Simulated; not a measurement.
# AlC (quartet): inputs that go wrong at distance Al1–C2 = 2.172 Å

2 inputs are run for AlC (quartet) as typed; the log has to tell whether the result can be used and what must change.

Method: the settings change from run to run; program: unnamed code, Gaussian basis.

### 1 What is computed

The geometry derives from a PBE0/def2-TZVP stationary point (not a proven minimum). One bond is set to the value named and the two fragments are kept rigid.

2 atoms, charge 0, spin multiplicity 4.

Atoms are counted from 1 here; the program's logs count them from 0.

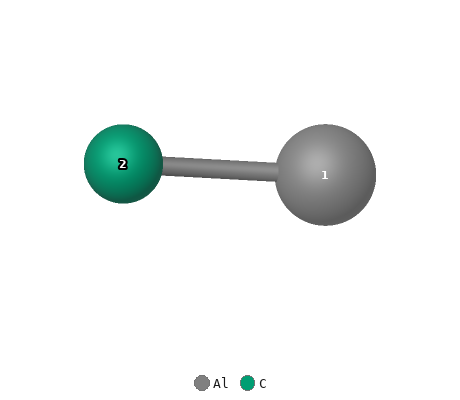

The structure; aluminium grey, carbon teal; atoms are numbered from 1 in the order of the file.

### 2 Input 1

The input, in.yaml:

```yaml
crystal:
  periodic: [false, false, false]
  atoms:
    - {symbol: Al, position_ang: [0.000000, 0.000000, 0.000000]}
    - {symbol: C, position_ang: [0.000000, 0.000000, 2.172000]}
basis:
  gaussian: {orbitals: def2-SVPD}
magnetization: {spin_polarized: false, initial_magnetization: 3}
correlation: {active_space: {window: {electrons: 5, orbitals: 5}, states: [{multiplicity: 4, weights: [1, 1]}], root: 5}}
scf: {lower_state_search: full}
```

On the command line:

```console
> dft run in.yaml --threads 1 --pin off --events-out ev --progress --plain --max-ram 2393MiB
```

The log of the run:

```text
Error: the active space averages no state 5, counted from zero
```

Run time: 0.03 s. Hardware: 1 thread of Arm Neoverse V1, shared host.

What is wrong: The run was refused. The root asked for lies beyond the states averaged. Cure: average more states or name a lower root.

### 3 Input 2

The input, in.yaml:

```yaml
crystal:
  periodic: [false, false, false]
  atoms:
    - {symbol: Al, position_ang: [0.000000, 0.000000, 0.000000]}
    - {symbol: C, position_ang: [0.000000, 0.000000, 2.172000]}
basis:
  gaussian: {orbitals: STO-3G}
magnetization: {spin_polarized: false, initial_magnetization: 3}
correlation: {method: fic_mrcisd_q, electrons: outside_noble_gas, active_space: {window: {electrons: 5, orbitals: 5}, states: [{multiplicity: 4, weights: [1, 1]}], root: 5}}
accuracy: high
scf: {lower_state_search: light}
```

The command is unchanged.

The log of the run:

```text
Error: the active space averages no state 5, counted from zero
```

Run time: 0.03 s. Hardware: 1 thread of Arm Neoverse V1, shared host.

What is wrong: The run was refused. The root asked for lies beyond the states averaged. Cure: average more states or name a lower root.

### 4 How the runs ended

| input | level | ended | cause | time |
| --- | --- | --- | --- | --- |
| 1 | CASSCF(5,5)/def2-SVPD | refused | the root asked for lies beyond the states averaged | 0.03 s |
| 2 | MRCISD+Q(5,5)/STO-3G | refused | the root asked for lies beyond the states averaged | 0.03 s |

2 refused.
